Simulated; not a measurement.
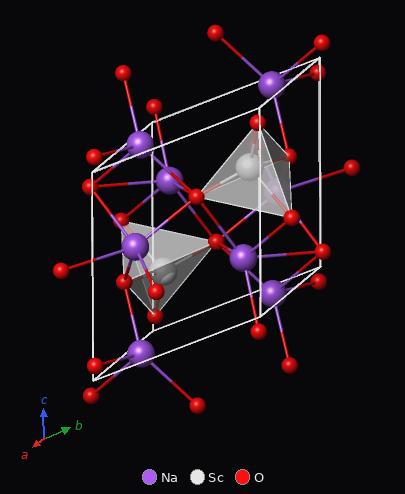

The image is a polyhedral drawing of a crystal, viewed slightly off an axis. The wireframe shows the conventional unit cell. Some atoms of the next cells are drawn as well. Cell: a = 5.95 Å, b = 6.11 Å, c = 6.59 Å, α = 64.54°, β = 89.28°, γ = 85.23°.

The geometry is that of a generated cell, made by putting these elements into a known structure type (the compound may or may not exist in this form), without relaxation. An electronic-structure calculation with the program was run on it.

**Notes on the structure:**

It has the composition Na₃ScO₃. The lattice is primitive triclinic and the space group P-1 (No. 2). Atoms per cell: 14 (6 Na, 2 Sc, 6 O). The polyhedra are ScO4 tetrahedra; they share edges. Sc bonds to four O in a distorted tetrahedral arrangement at about 1.9 to 2.0 Å. Na takes three kinds of site: 2i with five O at about 2.4 to 2.7 Å; 2i with four O at about 2.3 to 2.6 Å; 2i with five O at about 2.4 to 2.7 Å. O takes three kinds of site: 2i with four Na and two Sc (about 2.3 to 2.7 Å to Na, 2.0 Å to Sc); 2i with five Na and one Sc (about 2.4 to 2.6 Å to Na, 1.9 Å to Sc); 2i with five Na and one Sc (about 2.4 to 2.6 Å to Na, 1.9 Å to Sc). With all bonds counted the structure is a three-dimensional framework. Leaving out the bonds to Na, what remains is separate Sc2O6 groups.

Calculation details: DFT, PAW plane waves, PBE; plane waves up to 420 eV, k-grid 3×4×3, cold smearing of 0.15 eV, no spin polarisation.

**What is the electronic character?**

A semiconductor at this level, with a gap of 2.66 eV on the k-mesh.

**State the Bader charges by element.**

Na +0.84 e; Sc +1.83 e; O -1.45 e.

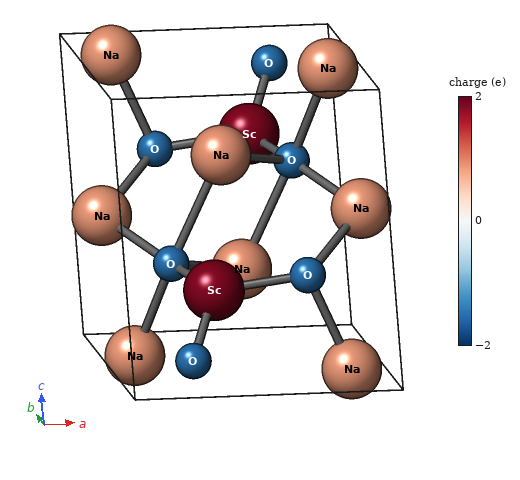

The atoms coloured by those charges. The run's cell of 14 atoms is drawn.

**Do the forces and the stress vanish for this geometry?**

No. The largest force is 2.17 eV/Å, on O. The pressure is 3.6 GPa, so the cell would expand. The stress isn't hydrostatic: its largest component is 7.4 GPa.

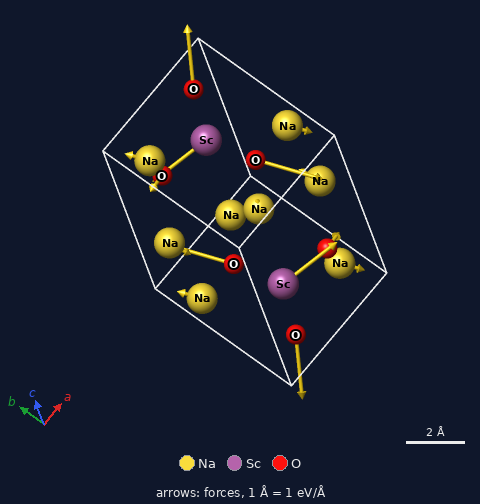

The forces as arrows. The run's cell of 14 atoms is drawn.

Timing: the run behind this (14 atoms in its input) took 2 min on one thread (processor not recorded). The program was a development build.
